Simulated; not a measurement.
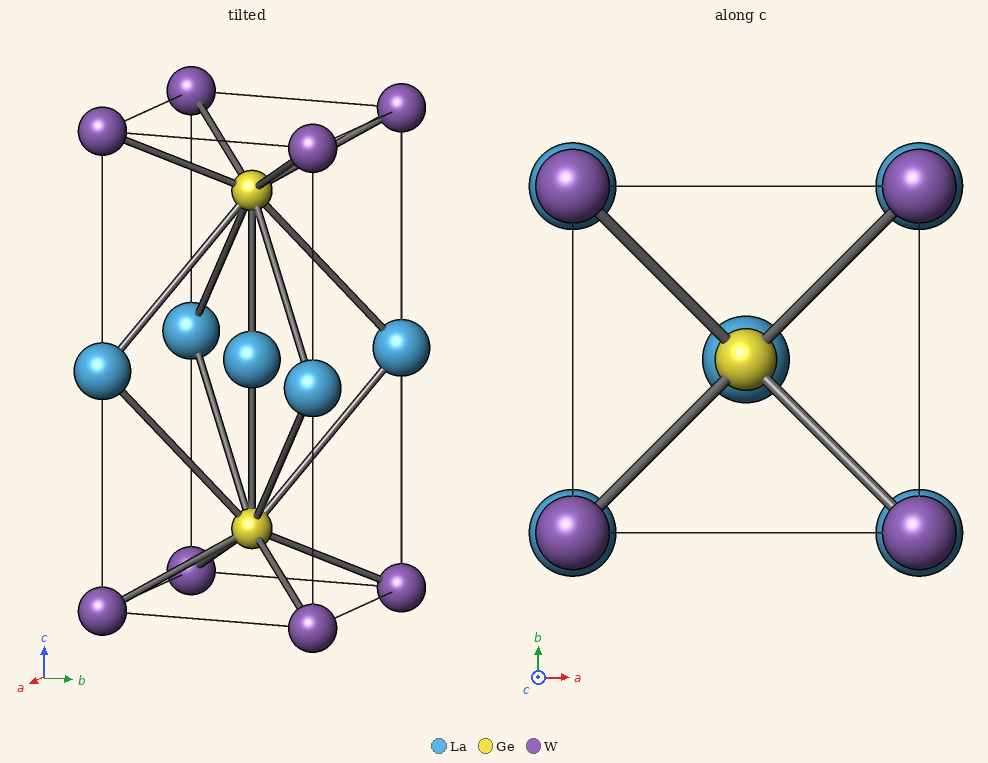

A ball-and-stick rendering, viewed slightly off an axis and along the c axis. The conventional unit cell is outlined; an atom on or near a face, edge or corner is repeated at each equivalent position. Cell: a = 3.87 Å, b = 3.87 Å, c = 8.29 Å, α = 90.00°, β = 90.00°, γ = 90.00°.

It derives from a random cell made by a generator, so it need not be a real form of the compound. Earlier steps of the study, as a rule a relaxation of our own, may have changed the cell and positions, so they can lie some per cent off the listed ones. The program was used for an electronic-structure calculation on it.

### Describe the arrangement of the atoms.

Composition: La₂Ge₂W. The atoms follow space group P4/mmm (No. 123); the Bravais lattice is primitive tetragonal. The cell has 5 atoms, namely 2 La, 2 Ge, 1 W. Ge is linked to five La, four W and one Ge (about 2.9 to 4.0 Å to La, 3.0 Å to W, 2.5 Å to Ge). W is linked to eight Ge at about 3.0 Å. The bonds build a three-dimensional framework.

Results below were computed with DFT PBE, scalar-relativistic, plane waves, PAW; the settings were a cutoff energy of 420 eV, a 10×10×6 grid in reciprocal space, Gaussian smearing of 0.1 eV, no spin polarisation.

### Predict the gap.

A metal: bands cross the Fermi level.

### How charged are the atoms, by the Bader scheme?

La +0.20 to +0.43 e; Ge -0.46 e; W +0.29 e.

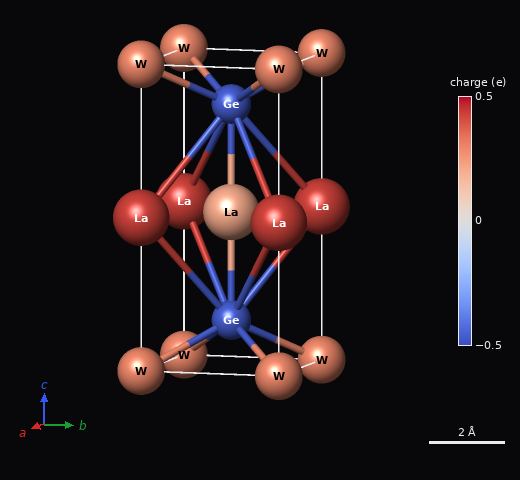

The atoms coloured by those charges. The run's cell of 5 atoms is drawn.

### Do the forces and the stress vanish for this geometry?

Yes. All forces vanish to within 0.01 eV/Å. The pressure is 0.0 GPa, close to zero.

The PBE single point behind this (5 atoms in its input) needed 70 s (wall time) on one thread of Intel Xeon 6975P-C (Granite Rapids), with a peak memory of 0.84 GiB. The command was `dft run input.yaml --threads 1 --pin off --max-ram 2560MiB --backend cpu --events-out ev --progress --plain --runs-dir out`. The host was shared, so the time is rough. The program was a development build.
